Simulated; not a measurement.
# The perfect armchair graphene nanoribbon (N = 12, H edges), part 3 of 3

Aim: is the armchair graphene nanoribbon (N = 12, H edges) a metal or a semiconductor?

DFT PBE, plane waves, PAW; relaxation of a wire's period (the session's first sound run).

So far, band gap (eV): step 3 (bands of the perfect wire) 0.602; step 4 (relaxing the atoms, period over the relaxed period 0.96, k-mesh …) 0.156; step 5 (relaxing the atoms, period over the relaxed period 0.98, k-mesh …) 0.397.

### 6. Strain along the wire, period over the relaxed period 1.02, k-mesh 1×1×14

Level of this step: DFT PBE, plane waves, PAW; relaxation at a fixed period.

The period is set to 1.02 times the relaxed one and the atoms relax within it: strain changes bond lengths and angles, which shifts the bands against each other. Against the first PBE run of this kind, the mesh along the wire has 14 points against 19.

The cell differs from the one that the last finished run ended in (c 4.204 → 4.376 Å).

Input file input.yaml:

```yaml
crystal:
  lattice:
    - [22.381, 0.0, 0.0]
    - [0.0, 7.0, 0.0]
    - [0.0, 0.0, 4.3760429734]
  atoms:
    - { symbol: C, position: [0.198436801, 0.5, 0.006809759] }
    - { symbol: C, position: [0.307161913, 0.5, 0.999970969] }
    - { symbol: C, position: [0.417438883, 0.5, 0.999548826] }
    - { symbol: C, position: [0.52760134, 0.5, 0.000254126] }
    - { symbol: C, position: [0.637505528, 0.5, 0.000607433] }
    - { symbol: C, position: [0.747797246, 0.5, 0.998757971] }
    - { symbol: C, position: [0.198436801, 0.5, 0.326523575] }
    - { symbol: C, position: [0.307161913, 0.5, 0.333362365] }
    - { symbol: C, position: [0.417438883, 0.5, 0.333784508] }
    - { symbol: C, position: [0.52760134, 0.5, 0.333079208] }
    - { symbol: C, position: [0.637505528, 0.5, 0.3327259] }
    - { symbol: C, position: [0.747797246, 0.5, 0.334575363] }
    - { symbol: H, position: [0.844378131, 0.5, 0.386943282] }
    - { symbol: H, position: [0.155621869, 0.5, 0.446390051] }
    - { symbol: C, position: [0.252202754, 0.5, 0.498757971] }
    - { symbol: C, position: [0.362494472, 0.5, 0.500607433] }
    - { symbol: C, position: [0.47239866, 0.5, 0.500254126] }
    - { symbol: C, position: [0.582561117, 0.5, 0.499548826] }
    - { symbol: C, position: [0.692838087, 0.5, 0.499970969] }
    - { symbol: C, position: [0.801563199, 0.5, 0.506809759] }
    - { symbol: C, position: [0.252202754, 0.5, 0.834575363] }
    - { symbol: C, position: [0.362494472, 0.5, 0.8327259] }
    - { symbol: C, position: [0.47239866, 0.5, 0.833079208] }
    - { symbol: C, position: [0.582561117, 0.5, 0.833784508] }
    - { symbol: C, position: [0.692838087, 0.5, 0.833362365] }
    - { symbol: C, position: [0.801563199, 0.5, 0.826523575] }
    - { symbol: H, position: [0.155621869, 0.5, 0.886943282] }
    - { symbol: H, position: [0.844378131, 0.5, 0.946390051] }
kpoints:
  mp_grid: { grid: [1, 1, 14] }
  band_path: { path: ["Γ", Z], npoints: 90 }
scf:
  occupations: { method: fermi_dirac, width: 0.05 }
hamiltonian:
  xc: pbe
relax:
  max_steps: 40
  f_tol: 0.02
output:
  stress: true
```

Run with:

```
dft run input.yaml --threads 4 --pin off --max-ram 16384MiB --backend cpu --events-out ev --progress --plain --runs-dir out
```

Numbers of over 12 decimals in the logs are rounded to 6 here.

Output:

```text
[...]
Crystal: 28 atoms, lattice volume = 685.582 Å³
Basis set: ecut = 420 eV, 13431 PW (Γ), exchange–correlation on 300×96×60 points (8 copies of the dense FFT grid, shifted against one another)
Bands: 78, of which v1, the nominal top of the filled ones, is band 50 counted from 1 (49 counted from 0)
Symmetry: 8 space group operations
[...]
- { symbol: H, position: [0.843452, 0.5, 0.393142] }
    - { symbol: H, position: [0.156548, 0.5, 0.440191] }
[...]
- { symbol: C, position: [0.472479, 0.5, 0.832597] }
    - { symbol: C, position: [0.582306, 0.5, 0.833512] }
    - { symbol: C, position: [0.692233, 0.5, 0.832911] }
    - { symbol: C, position: [0.800365, 0.5, 0.824606] }
    - { symbol: H, position: [0.156548, 0.5, 0.893142] }
    - { symbol: H, position: [0.843452, 0.5, 0.940191] }
[key lines of the parts left out:]
SCF converged after 4 iterations
Free energy (F): -6085.568943 eV
Fermi energy:    -0.500166 eV
P = ⅓ Tr σ = -1.8761 GPa (-18.761 kbar)
```

It took 65 s on 4 threads of Arm Neoverse V2, shared host; peak memory 2.9 GiB.

The steps of the relaxation:

```csv
step,energy less that of the first step (eV),largest force component (eV/Å)
1,0.0000,0.5908
2,-0.0264,0.1853
3,-0.0290,0.0312
4,-0.0291,0.0080
```

Forces are held to the 8 operations that the run works with; a distortion that breaks them can't arise in this run.

The atoms that moved most (Å):

```csv
atom,dx,dy,dz,length
H13,-0.021,0.000,0.027,0.034
H27,0.021,0.000,0.027,0.034
H28,-0.021,0.000,-0.027,0.034
H14,0.021,0.000,-0.027,0.034
C26,-0.027,0.000,-0.008,0.028
C7,0.027,0.000,-0.008,0.028
C20,-0.027,0.000,0.008,0.028
C1,0.027,0.000,0.008,0.028
```

The relaxed structure:

```xyz
28
Lattice="22.3810 0.0000 0.0000 0.0000 7.0000 0.0000 0.0000 0.0000 4.3760" Properties=species:S:1:pos:R:3
C     4.4680    3.5000    0.0382
C     6.8881    3.5000    4.3779
C     9.3484    3.5000    4.3753
C    11.8064    3.5000    0.0032
C    14.2579    3.5000    0.0048
C    16.7198    3.5000    4.3722
C     4.4680    3.5000    1.4205
C     6.8881    3.5000    1.4568
C     9.3484    3.5000    1.4595
C    11.8064    3.5000    1.4555
C    14.2579    3.5000    1.4539
C    16.7198    3.5000    1.4625
H    18.8773    3.5000    1.7204
H     3.5037    3.5000    1.9263
C     5.6612    3.5000    2.1842
C     8.1231    3.5000    2.1928
C    10.5746    3.5000    2.1912
C    13.0326    3.5000    2.1872
C    15.4929    3.5000    2.1899
C    17.9130    3.5000    2.2262
C     5.6612    3.5000    3.6505
C     8.1231    3.5000    3.6419
C    10.5746    3.5000    3.6435
C    13.0326    3.5000    3.6475
C    15.4929    3.5000    3.6449
C    17.9130    3.5000    3.6085
H     3.5037    3.5000    3.9084
H    18.8773    3.5000    4.1143
```

The electronic bands at the labelled points (eV, zero at the Fermi level; v1 is the highest filled band, c1 the lowest empty one):

```csv
point,v4,v3,v2,v1,c1,c2,c3,c4
Γ,-1.94,-1.29,-0.71,-0.41,0.41,0.78,1.14,1.52
Z,-3.06,-3.06,-2.36,-2.36,1.94,1.94,2.86,2.86
```

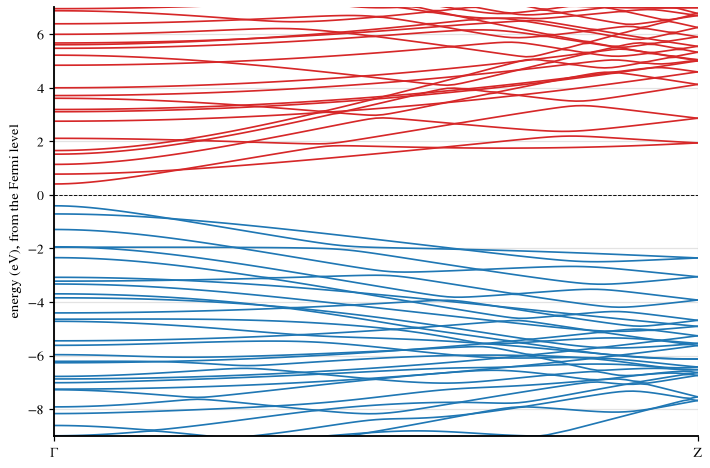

Electronic bands along the path; lines of filled and empty bands in two colours.

The gap is 0.814 eV, against 0.602 eV under PBE at the relaxed period.

### 7. Strain along the wire, period over the relaxed period 1.04, k-mesh 1×1×14

The period is set to 1.04 times the relaxed one and the atoms relax within it: strain changes bond lengths and angles, which shifts the bands against each other. Against the first PBE run of this kind, the mesh along the wire has 14 points against 19.

The cell differs from the one that the last finished run ended in (c 4.376 → 4.462 Å).

input.yaml: that of step 6 with these lines changed.

```diff
@@ -4,3 +4,3 @@
     - [0.0, 7.0, 0.0]
-    - [0.0, 0.0, 4.3760429734]
+    - [0.0, 0.0, 4.4618477376]
   atoms:
```

Output:

```text
[...]
Crystal: 28 atoms, lattice volume = 699.024 Å³
Basis set: ecut = 420 eV, 13659 PW (Γ), exchange–correlation on 300×96×60 points (8 copies of the dense FFT grid, shifted against one another)
Bands: 78, of which v1, the nominal top of the filled ones, is band 50 counted from 1 (49 counted from 0)
Symmetry: 8 space group operations
[...]
- { symbol: H, position: [0.842696, 0.5, 0.399610] }
    - { symbol: H, position: [0.157304, 0.5, 0.433723] }
[...]
- { symbol: C, position: [0.472556, 0.5, 0.832345] }
    - { symbol: C, position: [0.582093, 0.5, 0.833411] }
    - { symbol: C, position: [0.691717, 0.5, 0.832716] }
    - { symbol: C, position: [0.799307, 0.5, 0.822715] }
    - { symbol: H, position: [0.157304, 0.5, 0.899610] }
    - { symbol: H, position: [0.842696, 0.5, 0.933723] }
[key lines of the parts left out:]
SCF converged after 5 iterations
Free energy (F): -6084.862668 eV
Fermi energy:    -0.618088 eV
P = ⅓ Tr σ = -3.6030 GPa (-36.030 kbar)
```

It took 67 s on 4 threads; peak memory 2.9 GiB; 4.4 min of CPU time.

Step by step:

```csv
step,energy less that of the first step (eV),largest force component (eV/Å)
1,0.0000,1.0343
2,-0.0960,0.3495
3,-0.1050,0.0567
4,-0.1052,0.0177
```

The run keeps the 8 symmetry operations that it works with, so distortions that break them were not tested.

The atoms that moved most (Å):

```csv
atom,dx,dy,dz,length
H13,-0.038,0.000,0.057,0.068
H27,0.038,0.000,0.057,0.068
H28,-0.038,0.000,-0.057,0.068
H14,0.038,0.000,-0.057,0.068
C26,-0.051,0.000,-0.017,0.053
C7,0.051,0.000,-0.017,0.053
C20,-0.051,0.000,0.017,0.053
C1,0.051,0.000,0.017,0.053
```

Final coordinates:

```cif
data_structure
_symmetry_space_group_name_H-M 'P 1'
_symmetry_Int_Tables_number 1
_cell_length_a 22.3810
_cell_length_b 7.0000
_cell_length_c 4.4618
_cell_angle_alpha 90.000
_cell_angle_beta 90.000
_cell_angle_gamma 90.000
_cell_volume 699.02
loop_
_atom_site_label
_atom_site_type_symbol
_atom_site_fract_x
_atom_site_fract_y
_atom_site_fract_z
_atom_site_occupancy
C1 C 0.20069 0.50000 0.01062 1
C2 C 0.30828 0.50000 0.00062 1
C3 C 0.41791 0.50000 0.99992 1
C4 C 0.52744 0.50000 0.00099 1
C5 C 0.63668 0.50000 0.00137 1
C6 C 0.74644 0.50000 0.99931 1
C7 C 0.20069 0.50000 0.32271 1
C8 C 0.30828 0.50000 0.33272 1
C9 C 0.41791 0.50000 0.33341 1
C10 C 0.52744 0.50000 0.33235 1
C11 C 0.63668 0.50000 0.33197 1
C12 C 0.74644 0.50000 0.33402 1
H13 H 0.84270 0.50000 0.39961 1
H14 H 0.15730 0.50000 0.43372 1
C15 C 0.25356 0.50000 0.49931 1
C16 C 0.36332 0.50000 0.50137 1
C17 C 0.47256 0.50000 0.50099 1
C18 C 0.58209 0.50000 0.49992 1
C19 C 0.69172 0.50000 0.50062 1
C20 C 0.79931 0.50000 0.51062 1
C21 C 0.25356 0.50000 0.83402 1
C22 C 0.36332 0.50000 0.83197 1
C23 C 0.47256 0.50000 0.83235 1
C24 C 0.58209 0.50000 0.83341 1
C25 C 0.69172 0.50000 0.83272 1
C26 C 0.79931 0.50000 0.82271 1
H27 H 0.15730 0.50000 0.89961 1
H28 H 0.84270 0.50000 0.93372 1
```

The gap is 1.02 eV, against 0.602 eV under PBE at the relaxed period.

### 8. At a strained period, period over the relaxed period 1.06, k-mesh 1×1×14

The period is set to 1.06 times the relaxed one and the atoms relax within it: strain changes bond lengths and angles, which shifts the bands against each other. Against the first PBE run of this kind, the mesh along the wire has 14 points against 19.

The cell differs from the one that the last finished run ended in (c 4.462 → 4.548 Å).

input.yaml: that of step 7 with these lines changed.

```diff
@@ -4,3 +4,3 @@
     - [0.0, 7.0, 0.0]
-    - [0.0, 0.0, 4.4618477376]
+    - [0.0, 0.0, 4.5476525018]
   atoms:
```

Output:

```text
[...]
Crystal: 28 atoms, lattice volume = 712.467 Å³
Basis set: ecut = 420 eV, 13923 PW (Γ), exchange–correlation on 300×96×64 points (8 copies of the dense FFT grid, shifted against one another)
Bands: 78, of which v1, the nominal top of the filled ones, is band 50 counted from 1 (49 counted from 0)
Symmetry: 8 space group operations
[...]
- { symbol: H, position: [0.157904, 0.500000, 0.427162] }
[...]
- { symbol: C, position: [0.472623, 0.500000, 0.832337] }
    - { symbol: C, position: [0.581920, 0.500000, 0.833568] }
    - { symbol: C, position: [0.691294, 0.500000, 0.832795] }
    - { symbol: C, position: [0.798391, 0.500000, 0.820866] }
    - { symbol: H, position: [0.157904, 0.500000, 0.906172] }
    - { symbol: H, position: [0.842096, 0.500000, 0.927162] }
[key lines of the parts left out:]
SCF converged after 5 iterations
Free energy (F): -6083.746619 eV
Fermi energy:    -0.683756 eV
P = ⅓ Tr σ = -5.1413 GPa (-51.413 kbar)
```

Run time: 71 s. Hardware: 4 threads; peak memory 3 GiB; 4.7 min of CPU time.

Electronic bands along the path, in eV, zero at the Fermi level; v1 is the highest filled band, c1 the lowest empty one:

```csv
point,v4,v3,v2,v1,c1,c2,c3,c4
Γ,-1.71,-1.55,-0.66,-0.51,0.53,0.55,1.20,1.52
Z,-2.89,-2.89,-2.15,-2.15,1.89,1.89,2.82,2.82
```

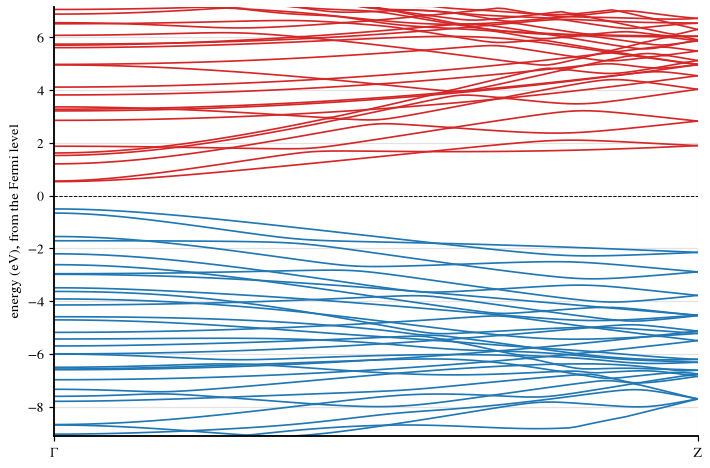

Electronic bands along the path; lines of filled and empty bands in two colours.

The gap is 1.04 eV, against 0.602 eV under PBE at the relaxed period.

### 9. Side by side

Times are for 4 threads of Arm Neoverse V2, shared host. The series side by side:

```csv
no.,period over the relaxed period,k-mesh,free energy less the lowest (eV),pressure (GPa),band gap (eV),time,memory (GiB)
1,0.96,1×1×15,0.8404,4.471,0.1557,59 s,2.7
2,0.98,1×1×15,0.01811,2.175,0.3966,61 s,2.8
3,1.02,1×1×14,0,-1.876,0.8145,65 s,2.9
4,1.04,1×1×14,0.7063,-3.603,1.017,67 s,2.9
5,1.06,1×1×14,1.822,-5.141,1.035,71 s,3.0
```

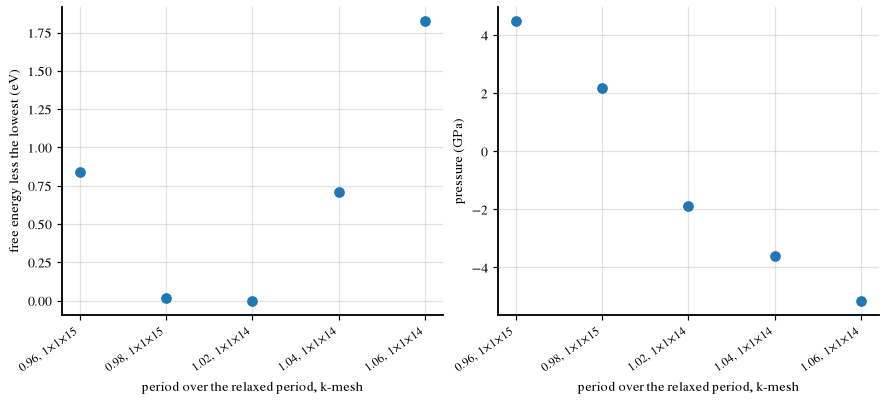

The series as plots.

### 10. What came out

- cell length, PBE: 4.290 Å
- gap, PBE: 0.602 eV
- gap, period scaled by 0.96: 0.156 eV
- gap, period scaled by 0.98: 0.397 eV
- gap, period scaled by 1.02: 0.814 eV
- gap, period scaled by 1.04: 1.02 eV
- gap, period scaled by 1.06: 1.04 eV

**Reading.** Under PBE the cell's length is 4.29 Å, and a gap of 0.60 eV makes it a semiconductor. Strain matters: under PBE the gap goes from 0.60 eV to 0.156 eV at 0.96 times the period, 0.397 eV at 0.98 times the period, 0.814 eV at 1.02 times the period, 1.02 eV at 1.04 times the period and 1.04 eV at 1.06 times the period. Where the gap is under about 0.35 eV, the smearing of 0.05 eV partly fills the band edges in the SCF.

[Logs are printed without paths, hosts, clocks, repeated set-up lines and the standing remarks that a program may print on its own settings, such as how far it seeks lower states.]

[Hosts, paths, dates, database ids (printed as entryN), source tags and the programs' standing remarks are cut or masked in the printed files.]
